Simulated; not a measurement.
**SnTe (Fm-3m): modes against uniaxial strain along [001]**

Aim: how do the optical modes of SnTe (Fm-3m) shift and split under this strain?

Program: an electronic-structure code. Level of theory: DFT LDA, scalar-relativistic, plane waves, PAW; PAW set soft_1. Results are calculated unless marked as measured.

The database entry behind the starting cell differs from later determinations by our own check (about 0.3 % short), so it need not match the best structure at ambient conditions.

### 1. The starting structure

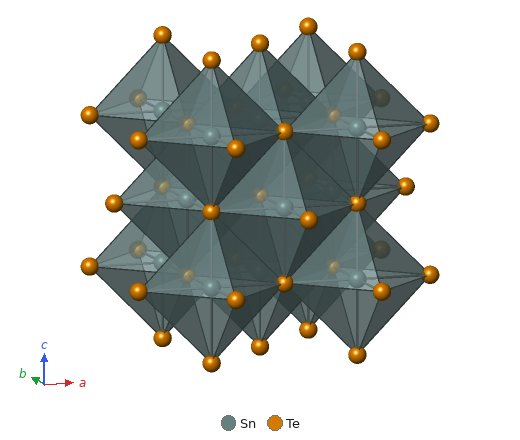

The cell as given, from a free direction (tin teal, tellurium orange). This picture shows the conventional cell, with its axes. Some periodic images of atoms are drawn too.

### 2. Relaxation

Harmonic phonons are second derivatives at a point where the forces vanish, and they are wanted at zero stress, so atoms and cell are relaxed first.

input.yaml reads:

```yaml
crystal:
  lattice:
    - [0.0, 3.15085, 3.15085]
    - [3.15085, 0.0, 3.15085]
    - [3.15085, 3.15085, 0.0]
  atoms:
    - { symbol: Sn, position: [0.0, 0.0, 0.0] }
    - { symbol: Te, position: [0.5, 0.5, 0.5] }
kpoints:
  mp_grid: { grid: [10, 10, 10] }
hamiltonian:
  xc: lda
  pseudopotentials: { kind: paw, paw: { folder: soft_1 }, xc_functional: pbe }
scf:
  occupations: { method: gaussian, width: 0.01 }
output:
  forces: true
  stress: true
  eigenvalues: true
relax:
  adjacent_minimum: "off"
  f_tol: 0.005
  max_steps: 80
  cell: { stress_tol: 0.05 }
```

The run is started by

```console
dft run input.yaml --threads 4 --pin off --max-ram 10240MiB --backend cpu --events-out ev --progress --plain --runs-dir out
```

Numbers of over 12 decimals in the logs are rounded to 6 here.

Output:

```text
Engine: dft, aarch64-unknown-linux-gnu
Pseudopotentials: kind: paw
Pseudopotential: Sn, paw, valence charge 14, recommended cutoff 420 eV (normal), soft_1/Sn.paw
Pseudopotential: Te, paw, valence charge 16, recommended cutoff 420 eV (normal), soft_1/Te.paw
Functional definition: SPW92
  exchange = slater_x
  correlation = pw_c
Crystal: 2 atoms, lattice volume = 62.562 Å³
Basis set: ecut = 420 eV, 1243 PW (Γ)
Bands: 19, of which v1, the nominal top of the filled ones, is band 15 counted from 1 (14 counted from 0)
Symmetry: 48 space group operations
Space group: Fm-3m (ITA 225), of the structure as read, at distance tolerance 4.0e-5 Å
k-points: 47 of 1000
Non-local potential: Sn, projectors of the file, l = 0: 2, l = 1: 2, l = 2: 2, l = 3: 1
Non-local potential: Te, projectors of the file, l = 0: 2, l = 1: 2, l = 2: 2, l = 3: 1
PAW form: soft (Blöchl's): semilocal exchange-correlation on the pseudo side does not see the compensation charge
PAW frozen core: Sn, regenerated for the run's functional, and the local potential with it (the file was generated under x = pbe(κ = 0.804, μ = 0.219515), c = pbe(β = 0.066725))
PAW frozen core: Te, regenerated for the run's functional, and the local potential with it (the file was generated under x = pbe(κ = 0.804, μ = 0.219515), c = pbe(β = 0.066725))
PAW one-centre angular grid: Sn, 590 points (default); XC on 64 Gauss nodes
PAW one-centre angular grid: Te, 590 points (default); XC on 64 Gauss nodes
Initial density: superposition of atomic densities (chi_scale 0.1, normalization cell, long waves kept (reshape's long-wave potential 0.00 eV rms))
Initial wavefunctions: pseudopotential atomic-orbital guess
Functional: x = slater, c = lda
SCF iter   1: F=—  HF=-12707.416637 eV  |F-HF|=—  |Δ(HF+E_count)|=         —  Δρ=1.06e-2  dr2=7.94e-2  ethr=3.10e-3  ⟨swp⟩=7.5  Hψ=5309  notcnv=0
preconditioner: auto → none  [insulator: Δε(μ)=0.094 eV  Ē_g=8.695 eV  σ=0.010 eV  W_gap=1.00  n_scr=14 (ndim 8)  ℏωp=14.8 eV  f_vac=0.000  D(μ)=0.00/eV (n_scr^D=0)  ε∞_Penn≈3.9]
SCF iter   2: F=—  HF=-12707.402854 eV  |F-HF|=—  |Δ(HF+E_count)|=   1.38e-2  Δρ=5.01e-3  dr2=1.89e-2  ethr=2.65e-4  ⟨swp⟩=2.1  Hψ=1541  notcnv=0
SCF iter   3: F=—  HF=-12707.400838 eV  |F-HF|=—  |Δ(HF+E_count)|=   2.02e-3  Δρ=3.91e-4  dr2=5.73e-5  ethr=6.31e-5  ⟨swp⟩=3.1  Hψ=1469  notcnv=0
SCF iter   4: F=—  HF=-12707.400880 eV  |F-HF|=—  |Δ(HF+E_count)|=   4.16e-5  Δρ=1.37e-4  dr2=4.39e-6  ethr=1.91e-7  ⟨swp⟩=2.1  Hψ=1675  notcnv=0
SCF iter   5: F=—  HF=-12707.400880 eV  |F-HF|=—  |Δ(HF+E_count)|=   1.35e-7  Δρ=2.19e-5  dr2=2.65e-7  ethr=1.46e-8  ⟨swp⟩=2.0  Hψ=1595  notcnv=0
SCF iter   6: F=-12707.400880 eV  HF=-12707.400880 eV  |F-HF|=2.02e-8  |Δ(HF+E_count)|=   1.71e-7  Δρ=5.10e-6  dr2=1.22e-8  ethr=3.33e-10  ⟨swp⟩=6.6  Hψ=4552  notcnv=0
SCF 1 converged in 6 iterations: F = -12707.400880 eV  dr2 = 1.22e-8
  greatest PAW one-centre occupation: 0.999 electrons in one spin orbital (limit 2), on the Te atom at site 1 (counted from 0), in its partial waves of l = 2
relax step   1: F+E_penalty+E_count = -12707.40087974 eV  Δ(F+E_penalty+E_count) = +0.000e0 eV  max|allowed force component| = 1.295e-29 eV/Å  Δτ_max = 0.0000 Å  P = -1.497 GPa  Ω = 62.562 Å³  (6 SCF iters, dr2 threshold 1.00e-7 eV, accepted)
Crystal: 2 atoms, lattice volume = 59.871 Å³
Basis set: ecut = 420 eV, 1211 PW (Γ)
Initial density: handed on by an earlier stage of this run
Initial wavefunctions: those handed on with the density
iter 1 solved again at ethr=5.54e-6 eV; its pass at ethr=3.10e-3 eV (dr2=1.66e-3 eV) is discarded
SCF iter   1: F=—  HF=-12707.409728 eV  |F-HF|=—  |Δ(HF+E_count)|=         —  Δρ=1.20e-3  dr2=1.67e-3  ethr=5.54e-6  ⟨swp⟩=2.7  Hψ=6496  notcnv=0
preconditioner: auto → none  [insulator: Δε(μ)=0.237 eV  Ē_g=8.862 eV  σ=0.010 eV  W_gap=1.00  n_scr=14 (ndim 8)  ℏωp=15.2 eV  f_vac=0.003  D(μ)=0.00/eV (n_scr^D=0)  ε∞_Penn≈3.9]
SCF iter   2: F=—  HF=-12707.409335 eV  |F-HF|=—  |Δ(HF+E_count)|=   3.94e-4  Δρ=5.88e-4  dr2=3.64e-4  ethr=5.54e-6  ⟨swp⟩=2.0  Hψ=1093  notcnv=0
SCF iter   3: F=—  HF=-12707.409252 eV  |F-HF|=—  |Δ(HF+E_count)|=   8.22e-5  Δρ=5.02e-5  dr2=1.53e-6  ethr=1.21e-6  ⟨swp⟩=2.0  Hψ=1268  notcnv=0
SCF iter   4: F=—  HF=-12707.409257 eV  |F-HF|=—  |Δ(HF+E_count)|=   4.28e-6  Δρ=1.16e-5  dr2=3.44e-8  ethr=5.11e-9  ⟨swp⟩=2.1  Hψ=1365  notcnv=0
iter 5 did not close the SCF: its close was put off for the readings that it lacked (scf_convergence_deferred on its scf_iter line)
SCF iter   5: F=-12707.409257 eV  HF=-12707.409257 eV  |F-HF|=6.77e-9  |Δ(HF+E_count)|=   1.36e-8  Δρ=2.59e-6  dr2=6.12e-9  ethr=1.15e-10  ⟨swp⟩=2.2  Hψ=1432  notcnv=0
SCF iter   6: F=-12707.409257 eV  HF=-12707.409257 eV  |F-HF|=2.73e-11  |Δ(HF+E_count)|=   3.10e-9  Δρ=3.57e-7  dr2=6.87e-11  ethr=2.04e-11  ⟨swp⟩=2.1  Hψ=3173  notcnv=0
SCF 2 converged in 6 iterations: F = -12707.409257 eV  dr2 = 6.87e-11
relax step   2: F+E_penalty+E_count = -12707.40925671 eV  Δ(F+E_penalty+E_count) = -8.377e-3 eV  max|allowed force component| = 6.232e-29 eV/Å  Δτ_max = 0.0000 Å  P = +0.641 GPa  Ω = 59.871 Å³  energy of the carried Pulay correction = +4.559e-4 eV  (6 SCF iters, dr2 threshold 2.00e-7 eV, accepted)
Crystal: 2 atoms, lattice volume = 60.653 Å³
iter 1 solved again at ethr=6.60e-7 eV; its pass at ethr=3.10e-3 eV (dr2=1.98e-4 eV) is discarded
SCF iter   1: F=—  HF=-12707.410622 eV  |F-HF|=—  |Δ(HF+E_count)|=         —  Δρ=3.64e-4  dr2=1.53e-4  ethr=6.60e-7  ⟨swp⟩=3.0  Hψ=6534  notcnv=0
preconditioner: auto → none  [insulator: Δε(μ)=0.195 eV  Ē_g=8.803 eV  σ=0.010 eV  W_gap=1.00  n_scr=14 (ndim 8)  ℏωp=15.1 eV  f_vac=0.006  D(μ)=0.00/eV (n_scr^D=0)  ε∞_Penn≈3.9]
SCF iter   2: F=—  HF=-12707.410587 eV  |F-HF|=—  |Δ(HF+E_count)|=   3.53e-5  Δρ=1.75e-4  dr2=3.21e-5  ethr=5.09e-7  ⟨swp⟩=1.1  Hψ=899  notcnv=0
iter 3 did not close the SCF: its close was put off for the readings that it lacked (scf_convergence_deferred on its scf_iter line)
SCF iter   3: F=-12707.410579 eV  HF=-12707.410579 eV  |F-HF|=8.91e-9  |Δ(HF+E_count)|=   7.54e-6  Δρ=1.58e-5  dr2=5.49e-8  ethr=1.07e-7  ⟨swp⟩=2.0  Hψ=1065  notcnv=0
iter 4 did not close the SCF: its close was put off for the readings that it lacked (scf_convergence_deferred on its scf_iter line)
SCF iter   4: F=-12707.410579 eV  HF=-12707.410579 eV  |F-HF|=2.27e-10  |Δ(HF+E_count)|=   2.55e-8  Δρ=4.97e-6  dr2=7.57e-9  ethr=1.83e-10  ⟨swp⟩=2.6  Hψ=1631  notcnv=0
iter 5 did not close the SCF: its close was put off for the readings that it lacked (scf_convergence_deferred on its scf_iter line)
SCF iter   5: F=-12707.410579 eV  HF=-12707.410579 eV  |F-HF|=6.98e-10  |Δ(HF+E_count)|=   3.01e-9  Δρ=8.40e-7  dr2=7.99e-10  ethr=2.52e-11  ⟨swp⟩=2.0  Hψ=1598  notcnv=0
SCF iter   6: F=-12707.410579 eV  HF=-12707.410579 eV  |F-HF|=8.37e-11  |Δ(HF+E_count)|=  2.18e-10  Δρ=2.54e-7  dr2=9.62e-11  ethr=2.66e-12  ⟨swp⟩=1.0  Hψ=2699  notcnv=0
SCF 3 converged in 6 iterations: F = -12707.410579 eV  dr2 = 9.62e-11
relax step   3: F+E_penalty+E_count = -12707.41057932 eV  Δ(F+E_penalty+E_count) = -1.323e-3 eV  max|allowed force component| = 3.300e-29 eV/Å  Δτ_max = 0.0000 Å  P = -0.035 GPa  Ω = 60.653 Å³  energy of the carried Pulay correction = +3.200e-4 eV  (6 SCF iters, dr2 threshold 2.00e-7 eV, accepted)
Initial wavefunctions: pseudopotential atomic-orbital guess (no wavefunctions were taken with the density)
iter 1 solved again at ethr=3.78e-7 eV; its pass at ethr=3.10e-3 eV (dr2=1.13e-4 eV) is discarded
SCF iter   1: F=—  HF=-12707.410270 eV  |F-HF|=—  |Δ(HF+E_count)|=         —  Δρ=3.01e-5  dr2=1.02e-7  ethr=3.78e-7  ⟨swp⟩=3.0  Hψ=7804  notcnv=0
eigensolver tolerance schedule: the retry pair's looser diagonalisation over-reported the residual by 1107.40 of it (diagonalisation noise at 0.16 of the residual, at the tolerance the schedule requests for it); recorded, not acted on — ethr = c·dr2/N_el stays at c = 1.0e-1
preconditioner: auto → none  [insulator: Δε(μ)=0.196 eV  Ē_g=8.802 eV  σ=0.010 eV  W_gap=1.00  n_scr=14 (ndim 8)  ℏωp=15.1 eV  f_vac=0.004  D(μ)=0.00/eV (n_scr^D=0)  ε∞_Penn≈3.9]
SCF iter   2: F=—  HF=-12707.410271 eV  |F-HF|=—  |Δ(HF+E_count)|=   1.48e-6  Δρ=1.33e-5  dr2=1.78e-8  ethr=3.41e-10  ⟨swp⟩=2.1  Hψ=1610  notcnv=0
SCF iter   3: F=—  HF=-12707.410271 eV  |F-HF|=—  |Δ(HF+E_count)|=   5.81e-9  Δρ=2.68e-6  dr2=6.65e-10  ethr=5.93e-11  ⟨swp⟩=2.4  Hψ=1575  notcnv=0
SCF iter   4: F=—  HF=-12707.410271 eV  |F-HF|=—  |Δ(HF+E_count)|=  5.06e-10  Δρ=3.60e-7  dr2=3.25e-11  ethr=2.22e-12  ⟨swp⟩=2.1  Hψ=1561  notcnv=0
iter 5 did not close the SCF: its close was put off for the readings that it lacked (scf_convergence_deferred on its scf_iter line)
SCF iter   5: F=-12707.410271 eV  HF=-12707.410271 eV  |F-HF|=3.64e-12  |Δ(HF+E_count)|=  7.28e-12  Δρ=5.09e-8  dr2=1.18e-12  ethr=1.00e-12  ⟨swp⟩=1.0  Hψ=893  notcnv=0
SCF iter   6: F=-12707.410271 eV  HF=-12707.410271 eV  |F-HF|=0.00e0  |Δ(HF+E_count)|=    0.00e0  Δρ=7.64e-9  dr2=1.94e-14  ethr=1.00e-12  ⟨swp⟩=4.5  Hψ=3690  notcnv=0
SCF 4 converged in 6 iterations: F = -12707.410271 eV  dr2 = 1.94e-14
relax step   4: F+E_penalty+E_count = -12707.41027129 eV  Δ(F+E_penalty+E_count) = +3.080e-4 eV  max|allowed force component| = 4.523e-29 eV/Å  Δτ_max = 0.0000 Å  P = -0.036 GPa  Ω = 60.653 Å³  stress off target by 3.64e-2 GPa  SCF on the basis re-selected at this cell (its energy is not comparable with the rows above)  (6 SCF iters)
basis re-selected at this cell: Δ(F+E_penalty+E_count) = +3.080e-4 eV, ΔP = -0.002 GPa vs the last step (what re-selecting the basis moved, of the pressure what is left beyond the Pulay correction that the steps carried, after the strain that the cell walked since its last selection, with what the two solves' SCF thresholds leave and, on support functions, any second-order correction that the steps lacked; it is no m [...]
SCF converged after 6 iterations
Free energy (F): -12707.410271 eV
Harris-Foulkes:  -12707.410271 eV  (|F-HF|=0.00e0)
Internal energy: -12707.410271 eV  (E = F + TS)
E sigma→0 (E₀):  -12707.410271 eV
Fermi energy:    9.866454 eV
--- Per-component energies (eV) ---
  E_band       = -348.634300
  E_kinetic    = 341.859791
  E_local      = -2645.106820  (includes V_loc(G=0)·N_el)
  E_nonlocal   = 221.394432
  E_hartree    = 1319.916751
  E_xc         = -247.653275
  E_vxc        = -184.388753  (∫ρ·V_xc dr)
  E_paw        = -8743.051164  (= ΣΔE_a)
  E_vpaw       = -722.226802  (= ΣTr[D̂ρ^β])
  E_aug_tail   = 0.000349  (compensation charges beyond the density's cutoff)
  E_ewald      = -2955.873869
  E_core_change = 1.103533  (= ΣΔE_core)
  E_smearing   = -0.000000  (= −TS)
  E_closure    = -0.000000  (closes the sum)
  Σ components = -12707.410271   (vs F -12707.410271, Δ=0.00e0)
--- Forces (eV/Å), atoms counted from 1 ---
  atom   1  Sn    -0.00000000     0.00000000     0.00000000
  atom   2  Te     0.00000000     0.00000000     0.00000000
  max |Σ_I F_I| component: 7.78e-29 eV/Å
--- Stress (GPa, compression-positive) ---
       -0.036376      -0.000000      -0.000000
       -0.000000      -0.036376      -0.000000
       -0.000000      -0.000000      -0.036376
  P = ⅓ Tr σ = -0.0364 GPa (-0.364 kbar)
--- Band table (eV; the first three rows and the last of 47) ---
  k-point 0: bands = [... 11 lower, 5.1161, 7.6415, 7.6415, 7.6415, 13.1979, 13.1979, 13.1979, 14.6239]
  k-point 1: bands = [... 11 lower, 4.6008, 7.6567, 7.6567, 8.0124, 12.7221, 12.7221, 12.7401, 14.5285]
  k-point 2: bands = [... 11 lower, 3.5740, 7.7099, 7.7099, 8.6176, 11.8293, 11.8293, 11.8826, 14.6717]
  k-point 46: bands = [... 11 lower, 2.3554, 4.5791, 5.1374, 8.4824, 11.2619, 13.7288, 15.1598, 15.5438]
--- Relaxed structure (3 steps of the walk, 3 accepted, 1 SCFs on fresh bases) ---
  F+E_penalty+E_count = -12707.41027129 eV   max|allowed force component| = 4.523e-29 eV/Å   (the final SCF, on the basis selected at the relaxed cell)
  cell:  # Å, volume = 60.6529 Å³
    - [0, 3.118463, 3.118463]
    - [3.118463, 0, 3.118463]
    - [3.118463, 3.118463, 0]
  atoms:
    - { symbol: Sn, position: [0, 0, 0] }
    - { symbol: Te, position: [0.500000, 0.500000, 0.500000] }
```

Wall time 4.5 s (4 threads of Arm Neoverse V1, shared host); peak memory 0.37 GiB.

The steps of the relaxation:

```tsv
step	energy less that of the first step (eV)	largest force component (eV/Å)	pressure (GPa)	volume (Å³)
1	0.0000	0.0000	-1.50	62.56
2	-0.0084	0.0000	0.64	59.87
3	-0.0097	0.0000	-0.03	60.65
4*	-0.0094	0.0000	-0.04	60.65
```

Relaxation steps marked * repeat the geometry before them on a plane-wave basis chosen anew for their cell, so energy and pressure can jump there.

Forces are held to the 48 operations that the run works with; a distortion that breaks them can't arise in this run.

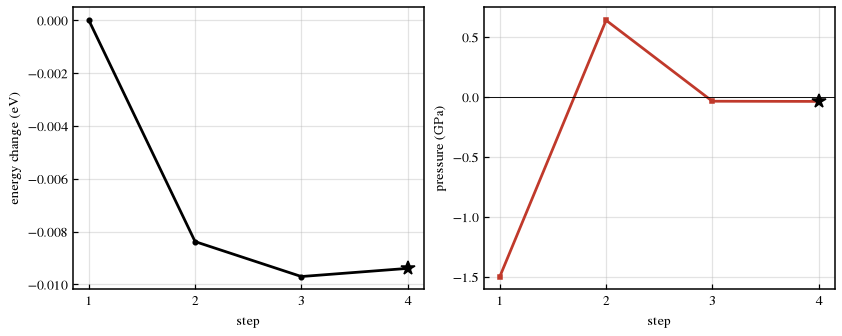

Energy and pressure along the relaxation. Stars mark steps on a basis chosen anew.

```tsv
conventional cell, symmetrised	before	after	change
a (Å)	6.302	6.237	-1.0 %
b (Å)	6.302	6.237	-1.0 %
c (Å)	6.302	6.237	-1.0 %
volume (Å³/atom)	31.28	30.33	-3.1 %
```

Final coordinates:

```xyz
2
Lattice="0.0000 3.1185 3.1185 3.1185 0.0000 3.1185 3.1185 3.1185 0.0000" Properties=species:S:1:pos:R:3 pbc="T T T"
Sn    0.0000    0.0000    0.0000
Te    3.1185    3.1185    3.1185
```

Numbers from this step:

```
pressure          : -0.03638 GPa
gap on the k-mesh : 0.1962 eV
volume per atom   : 30.33 Å³
```

In this step the volume went from 31.28 to 30.33 Å³/atom.

### 3. Tight relaxation

Phonons need small forces and stress, so the relaxation is finished with tight tolerances on 12×12×12 k points.

input.yaml, the sections that differ from step 2:

```yaml
crystal:
  lattice:
    - [0.0, 3.1184625018, 3.1184625018]
    - [3.1184625018, 0.0, 3.1184625018]
    - [3.1184625018, 3.1184625018, 0.0]
  atoms:
    - { symbol: Sn, position: [0.0, 0.0, 0.0] }
    - { symbol: Te, position: [0.5, 0.5, 0.5] }
kpoints:
  mp_grid: { grid: [12, 12, 12] }
relax:
  adjacent_minimum: "off"
  f_tol: 0.001
  max_steps: 60
  cell: { stress_tol: 0.01 }
# hamiltonian, scf, output: as in step 2
```

Output:

```text
[...]
Crystal: 2 atoms, lattice volume = 60.653 Å³
Basis set: ecut = 420 eV, 1243 PW (Γ)
Bands: 19, of which v1, the nominal top of the filled ones, is band 15 counted from 1 (14 counted from 0)
Symmetry: 48 space group operations
[...]
k-points: 72 of 1728
[...]
k-point 71: bands = [... 11 lower, 2.2951, 4.8490, 4.8490, 9.0360, 10.6562, 14.4889, 14.4889, 16.0013]
--- Relaxed structure (3 steps of the walk, 3 accepted, 1 SCFs on fresh bases) ---
[...]
cell:  # Å, volume = 60.6169 Å³
    - [0, 3.117845, 3.117845]
    - [3.117845, 0, 3.117845]
    - [3.117845, 3.117845, 0]
  atoms:
    - { symbol: Sn, position: [0, 0, 0] }
    - { symbol: Te, position: [0.5, 0.5, 0.5] }
[key lines of the parts left out:]
SCF converged after 9 iterations
Free energy (F): -12707.410450 eV
Fermi energy:    9.876847 eV
P = ⅓ Tr σ = -0.0001 GPa (-0.001 kbar)
```

Elapsed: 6.5 s, on 4 threads; peak memory 0.4 GiB; 23 s of CPU time.

Little changed from the start: no atom moved by 0.005 Å and no cell edge by 0.1 %.

This step gave:

| Quantity | Value |
| --- | --- |
| pressure | -5.90e-5 GPa |
| gap on the k-mesh | 0.1982 eV |
| volume per atom | 30.31 Å³ |

The forces vanish by symmetry and the pressure is 0.000 GPa, within the tolerances set. The cell now holds 30.31 Å³/atom.

### 4. Zone-centre response at rest

The force constants come from the linear response of the density to a displacement.

The modes at rest are the reference of the series.

input.yaml, the sections that differ from step 3:

```yaml
crystal:
  lattice:
    - [0.0, 3.117845228, 3.117845228]
    - [3.117845228, 0.0, 3.117845228]
    - [3.117845228, 3.117845228, 0.0]
  atoms:
    - { symbol: Sn, position: [0.0, 0.0, 0.0] }
    - { symbol: Te, position: [0.5, 0.5, 0.5] }
output:
  eigenvalues: true
phonons:
  method: dfpt
# kpoints, hamiltonian, scf: as in step 3
# relax: removed
```

Output:

```text
[...]
Crystal: 2 atoms, lattice volume = 60.617 Å³
Basis set: ecut = 420 eV, 1243 PW (Γ), exchange–correlation on 60×60×60 points (8 copies of the dense FFT grid, shifted against one another)
Bands: 19, of which v1, the nominal top of the filled ones, is band 15 counted from 1 (14 counted from 0)
Symmetry: 48 space group operations
k-points: 163 of 1728 (irreducible under 8 space group operations, time reversal used)
[...]
SCF iter   1: F=—  HF=-12707.424404 eV  |F-HF|=—  |Δ(HF+E_count)|=         —  Δρ=1.07e-2  dr2=7.35e-2  ethr=3.10e-3  ⟨swp⟩=7.7  Hψ=18771  notcnv=0
[...]
SCF iter   8: F=-12707.410451 eV  HF=-12707.410451 eV  |F-HF|=5.46e-12  |Δ(HF+E_count)|=  2.91e-11  Δρ=7.40e-8  dr2=3.54e-12  ethr=1.00e-12  ⟨swp⟩=7.5  Hψ=16977  notcnv=0
SCF 1 converged in 8 iterations: F = -12707.410451 eV  dr2 = 3.54e-12
[...]
DFPT response loops at Γ: preconditioner auto → Resta (q_TF=auto, 2.426 Å⁻¹)  ε∞=17.4 (no band partly filled); β = 1.00, the filter's whole step (`scf.mixing.beta` (0.50) is not read by the response loops at its default; to damp them type it under 1.00, their step now; it binds the ground state too); Broyden in place of MSR1
SCF converged after 8 iterations
Free energy (F): -12707.410451 eV
[...]
Internal energy: -12707.410451 eV  (E = F + TS)
E sigma→0 (E₀):  -12707.410451 eV
Fermi energy:    9.876847 eV
[...]
--- Band table (eV; the first three rows and the last of 163) ---
  k-point 0: bands = [... 11 lower, 5.1288, 7.6497, 7.6497, 7.6497, 13.2091, 13.2091, 13.2091, 14.6324]
  k-point 1: bands = [... 11 lower, 4.7537, 7.6601, 7.6601, 7.9243, 12.8618, 12.8618, 12.8751, 14.5520]
  k-point 2: bands = [... 11 lower, 3.9457, 7.6953, 7.6953, 8.4343, 12.1447, 12.1447, 12.1860, 14.5775]
  k-point 162: bands = [... 11 lower, 2.2951, 4.8490, 4.8490, 9.0360, 10.6562, 14.4889, 14.4889, 16.0013]
--- Phonons (Γ-DFPT): 2 representative perturbations + reference, on 163 of 1728 k-points (Σ response iterations 6) ---
  k mesh reduced under 8 symmetry operations, with k and −k counted as one. Each operation leaves every solved perturbation unchanged. A smaller set is not used because it would not reduce the number of displacements times k-points to solve
  ASR residual: 8.245e-5 → 0.000e0 eV/Å²; symmetrization residual: 1.134e-5 eV/Å²
  ASR residual per site (eV/Å²): 8.25e-5 2.47e-5
  Γ frequencies (cm⁻¹): 0.00 0.00 0.00 28.68 28.68 28.68
  non-analytic LO–TO correction: not included (Born effective charges unavailable; polar crystals: no LO–TO splitting at Γ)
```

Run time: 15 s. Hardware: 4 threads; peak memory 0.77 GiB.

Numbers from this step:

```yaml
sum_rule_residual_before_enforcement: 8.25e-5 eV/Å²
point_group: m-3m
highest_optical_mode_at_the_zone_centre_no_lo_to_term: 28.68 cm⁻¹
lowest_optical_zone_centre_mode: 28.68 cm⁻¹
```

Without the LO-TO term. Patterns of degenerate modes are one choice out of their space. Modes at Γ, with each element's share of the kinetic energy:

```tsv
mode	frequency (cm⁻¹)	symmetry	Sn %	Te %
1	0.0	acoustic	48	52
2	0.0	acoustic	48	52
3	0.0	acoustic	48	52
4	28.7	T1u	52	48
5	28.7	T1u	52	48
6	28.7	T1u	52	48
```

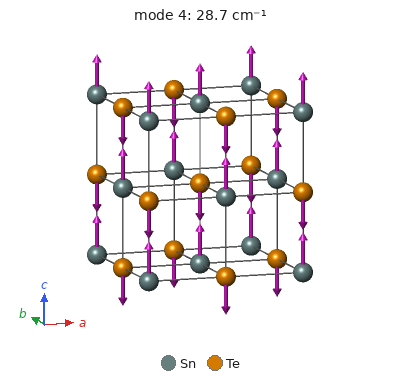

Displacement patterns of mode 4 at Γ; arrows are exaggerated. Some periodic images of atoms are drawn too.

Before it was imposed, the acoustic sum rule was missed by 8.2e-5 eV/Å². Small misses are needed for a sound result but don't prove that mesh and cutoff are converged. The lowest optical mode is real, 28.7 cm⁻¹.

[end of part 1 of 2]

[Logs are printed without paths, hosts, clocks, repeated set-up lines and the standing remarks that a program may print on its own settings, such as how far it seeks lower states.]

[Hosts, paths, dates, database ids (printed as entryN), source tags and the programs' standing remarks are cut or masked in the printed files.]
